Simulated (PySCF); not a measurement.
**Run report: SiH2F2, geometry relaxation**

System: SiH2F2, SMILES F[SiH2]F.
Method: PBE0-D3(BJ)/def2-SVP geometry optimisation, gas phase (PySCF 2.14.0).

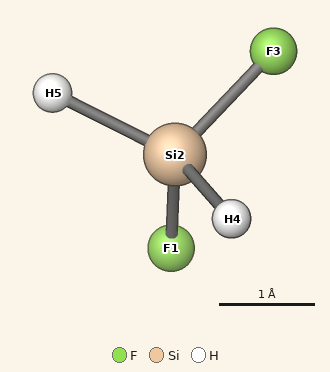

*The input geometry (ball-and-stick view, seen at a tilt; atoms are numbered from 1 in the order of the input).*

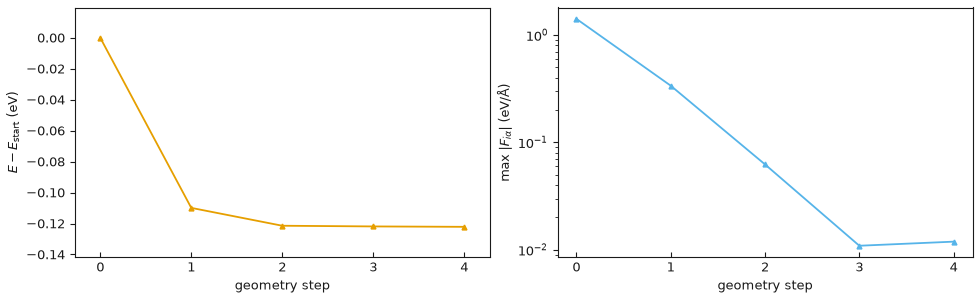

*Progress of the relaxation, step by step (steps are counted from 0).*

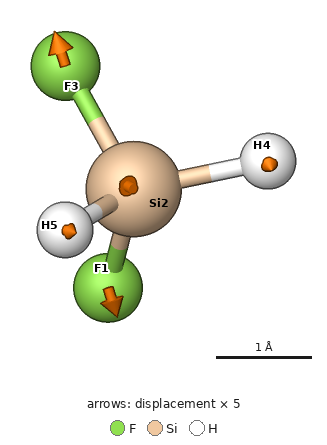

*The starting structure with the displacements as orange arrows, magnified 5 times (ball-and-stick view, seen at a tilt). The two geometries are laid on each other by the best rigid fit.*

After 4 geometry steps the energy has fallen by 0.122 eV. The largest force component goes from 1.4 to 0.012 eV/Å. The atom that moves furthest after the best rigid fit is F3 (0.080 Å). Largest moves by element: F 0.080 Å, Si 0.055 Å, H 0.035 Å. Distances before and after: Si2–H4 1.444 → 1.480 Å, Si2–H5 1.448 → 1.480 Å, Si2–F3 1.582 → 1.611 Å, F1–Si2 1.588 → 1.612 Å. Among the angles that change: F1–Si2–F3 101.5° → 107.6°, H4–Si2–H5 120.8° → 114.7°. (Atoms are counted from 1 in the order of the input.)

The input and output of the run follow.

### Input
```
{"job": {"xc": "PBE0", "basis": "def2-SVP", "d3": "d3bj", "grid": 1, "shake": 0.01, "kind": "geom"}, "charge": 0, "multiplicity": 1}
F     -1.183460    -0.957060    -0.098230
Si    -0.009120     0.106560     0.009080
F      1.267150    -0.814630    -0.144960
H      0.022360     0.655810     1.344510
H     -0.063360     0.975350    -1.148290
```

The first line tells a small driver script what to run in PySCF; the rest is the geometry in Å.

Launch command:
```bash
OMP_NUM_THREADS=1 python <driver script> task.json out
```

### The program's output
```
step   0  E = -489.91984864  max force = 0.027543
step   1  E = -489.92388727  max force = 0.006566
step   2  E = -489.92431132  max force = 0.001213
step   3  E = -489.92432784  max force = 0.000212
step   4  E = -489.92433728  max force = 0.000231
optimisation converged
```

### Trajectory as extended XYZ (Å, eV, eV/Å), 5 frames, from step=0 to step=4
```
5
Properties=species:S:1:pos:R:3:forces:R:3 step=0 energy=-13331.39812
F    -1.1835   -0.9571   -0.0982   -1.1675  -0.3688  -0.0092
Si   -0.0091    0.1066    0.0091   -0.0326  -0.3256  -0.1306
F     1.2671   -0.8146   -0.1450    1.4163  -0.5010  -0.1003
H     0.0224    0.6558    1.3445   -0.1108   0.5542   0.5852
H    -0.0634    0.9754   -1.1483   -0.1054   0.6412  -0.3451
5
Properties=species:S:1:pos:R:3:forces:R:3 step=1 energy=-13331.50802
F    -1.3046   -1.0534   -0.1360    0.2272  -0.0477  -0.0102
Si   -0.0178   -0.0825   -0.0475    0.0925   0.1927   0.0384
F     1.3495   -0.9348   -0.1968   -0.3377   0.0004   0.0120
H    -0.0149    0.5740    1.2782    0.0055  -0.0844   0.0698
H    -0.0905    0.8929   -1.1569    0.0126  -0.0610  -0.1100
5
Properties=species:S:1:pos:R:3:forces:R:3 step=2 energy=-13331.51956
F    -1.2841   -1.0572   -0.1365    0.0165  -0.0203  -0.0063
Si   -0.0186   -0.0637   -0.0449    0.0424   0.0464   0.0047
F     1.3248   -0.9434   -0.1933   -0.0624  -0.0016   0.0079
H    -0.0146    0.5714    1.2927   -0.0024  -0.0077  -0.0060
H    -0.0857    0.8891   -1.1769    0.0059  -0.0168  -0.0003
5
Properties=species:S:1:pos:R:3:forces:R:3 step=3 energy=-13331.52001
F    -1.2818   -1.0561   -0.1386   -0.0105  -0.0039  -0.0026
Si   -0.0183   -0.0604   -0.0445    0.0109   0.0001  -0.0011
F     1.3186   -0.9487   -0.1881   -0.0027  -0.0041   0.0073
H    -0.0164    0.5744    1.2926   -0.0032   0.0069  -0.0032
H    -0.0803    0.8871   -1.1804    0.0055   0.0010  -0.0004
5
Properties=species:S:1:pos:R:3:forces:R:3 step=4 energy=-13331.52026
F    -1.2831   -1.0536   -0.1410   -0.0098   0.0050  -0.0012
Si   -0.0180   -0.0599   -0.0446   -0.0049  -0.0105  -0.0019
F     1.3157   -0.9535   -0.1812    0.0119  -0.0044   0.0069
H    -0.0192    0.5783    1.2908   -0.0033   0.0079  -0.0021
H    -0.0737    0.8849   -1.1830    0.0061   0.0019  -0.0017
```

### Results in brief

| quantity | value |
| --- | --- |
| outcome | converged |
| total energy | −489.924337 hartree |
| dipole moment | 1.63 D |
| point group | C2v |
| hardware | 1 CPU thread, shared host |
| wall time | 4.2 s |
| peak memory | 0.27 GiB |

Hardware used: one thread of Arm Neoverse V1. The machine was shared with other jobs.
